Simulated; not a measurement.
# Work function of Au(211)

A slab of Au(211) between vacuum on both sides (PBE, 20 × 10 k-points in the plane). The curve is the electrostatic potential energy of an electron, averaged over planes parallel to the surface; zero is the Fermi level.

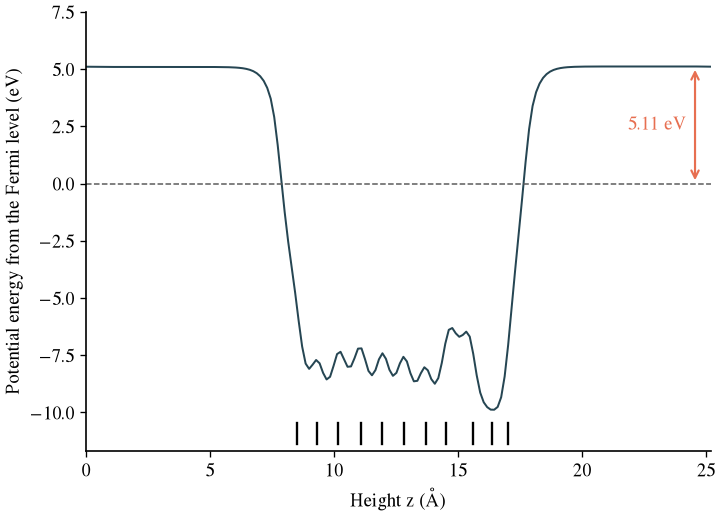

Away from the slab the potential is flat, and its height above the Fermi level is the work function: 5.11 eV on the upper face and 5.09 eV on the lower one. The ticks at the foot mark the 11 atomic layers, 8.5 Å from the first to the last. Near the lower face the layers keep the bulk's spacing, near the upper one they are relaxed. Near the atoms the curve depends on how their cores are smoothed; only its flat parts count here.

Values given without a source come from calculations.

Run time: 3.5 min on 4 threads of Arm Neoverse V1, shared host (SCF and DOS, PBE, Au, 11 atoms, k-mesh 20×10×1, cutoff 420 eV).
